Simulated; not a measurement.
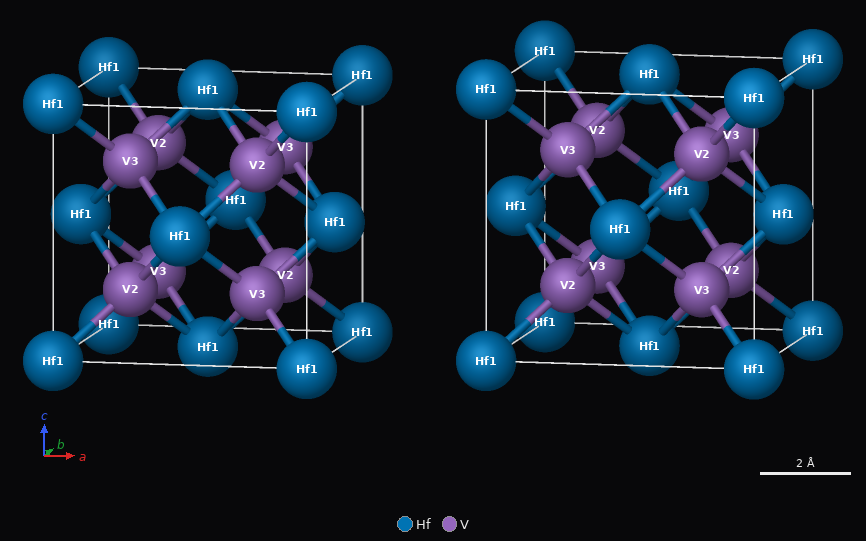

Two geometries of crystalline HfV₂ (built on the fluorite_225 type) (coarse preliminary run), drawn at one scale. One is the start of a relaxation, the other its converged end. The picture is a ball-and-stick view of the conventional cell (4 times the calculation's cell), seen slightly off an axis. Lengths and directions refer to the drawn axes.

Theory: DFT PBE, scalar-relativistic, plane waves, PAW. Set-up: plane-wave cutoff 420 eV; k-point mesh 6 × 6 × 6; occupations gaussian; smearing width 0.1 eV; no spin polarisation; cell and atoms relaxed; force threshold 0.04 eV/Å; at most 70 steps.

**Which geometry has the lower energy?**

The right one is the relaxed one. Case: fluorite type (Fm-3m, No. 225). No atom moves by more than 0.005 Å relative to the cell. The drawn cell changes as follows: a = b = c 5.791 → 6.117 Å (+5.6 %); the volume changes by +17.8 %. Among the contacts that change: V2–V3 2.896 → 3.058 Å, Hf1–V2 2.508 → 2.649 Å. The space group stays Fm-3m (No. 225). After 3 accepted moves (5 points after the start) the energy has fallen by 170 meV per atom. All forces vanish by symmetry, so only the cell relaxes. The pressure goes from 21.46 to 0.01 GPa. At 2 points the geometry stayed and the basis and grid were re-selected for the new cell (energy shift of 1.8 meV per atom at most each time). Cost: 5.8 s on 1 thread of Intel(R) Xeon(R) 6975P-C (Granite Rapids), on a shared host, peak memory 0.41 GiB.
